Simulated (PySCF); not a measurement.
## Electronic structure of C2H10OP2Si2 (SMILES CO[Si]1(C)P[SiH2]P1) in real space

Input

```
{"job": {"kind": "nmr", "xc": "BHandHLYP", "basis": "pcSseg-1", "pop": false}, "charge": 0, "multiplicity": 1}
C     -1.966128     0.408487     1.846020
O     -0.642300     0.640290     1.463386
Si     0.002015     0.334203     0.010910
C     -1.042508     1.070434    -1.407905
P      0.542366    -1.790763    -0.381970
Si     2.666255    -1.279781    -0.256099
P      2.179193     0.878068     0.242026
H     -2.651818     0.993535     1.230165
H     -2.211859    -0.650245     1.739836
H     -2.069761     0.704623     2.889296
H     -1.213684     2.129286    -1.237334
H     -2.007673     0.575189    -1.456276
H     -0.559377     0.953893    -2.371955
H     -0.107121    -2.963982    -0.591860
H      3.390883    -1.444568    -1.518195
H      3.387227    -1.911336     0.849118
H      2.304289     1.352668    -1.049161
```

Launched as:

```sh
OMP_NUM_THREADS=1 python ens_run.py task.json out
```

Geometry: GFN2-xTB.

Theory: PySCF 2.14.0, BHandHLYP/pcSseg-1, SCF density, gas phase, non-relativistic.

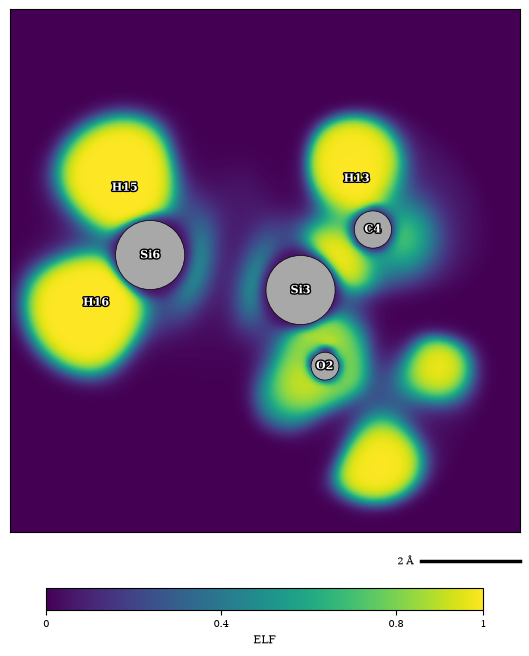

Figure 1. Electron localisation function on the plane of atoms O2, Si3 and C4. Grey discs cover the atomic cores.

Question: Describe what can be read from this map.

Answer: The section cuts through O, Si, C and H sites.
Si–O (1.62 Å): the ELF peaks at about 0.85 between the atoms; a polar covalent bond.
C–Si (1.91 Å): the ELF peaks at about 0.95 between the atoms, as expected for a covalent bond.
C–H (1.08 Å): the ELF climbs to about 1 towards the hydrogen, as it does in any bond to H: a covalent bond by its length.
The ELF also peaks beside O2, away from the bonds: lone-pair regions.

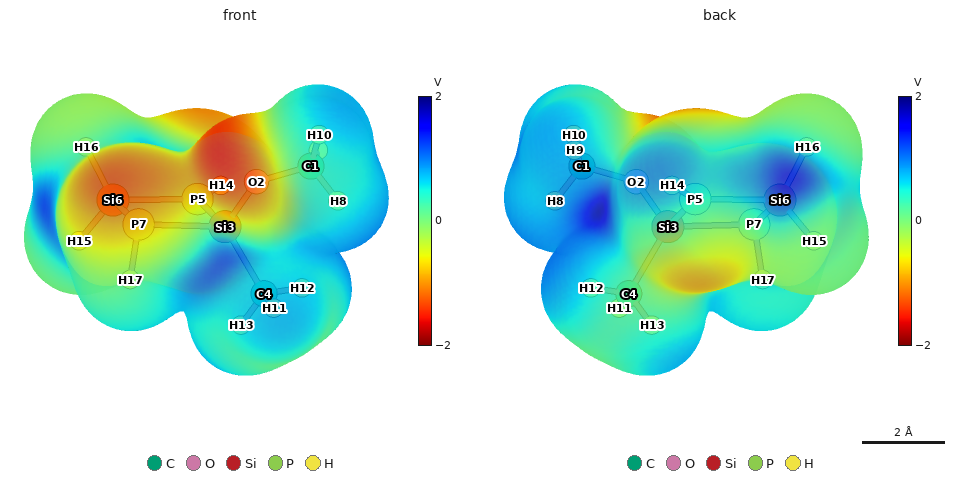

Figure 2. The electrostatic potential painted on the density surface at 0.002 e/bohr³, seen from the front and from behind; red is negative and blue positive.

Question: Where is the surface potential most negative and most positive?

Answer: The most negative region (about −1.5 V) lies over O2, the most positive (about +1.5 V) over Si3. O2 is a likely acceptor of a hydrogen bond.

The BHandHLYP/pcSseg-1 NMR shielding run behind this (17 atoms in its input) took 1.9 min (wall time) on one thread of Intel Xeon at 2.5 GHz, with a peak memory of 0.93 GiB. The host was shared with other jobs, which can slow a run.
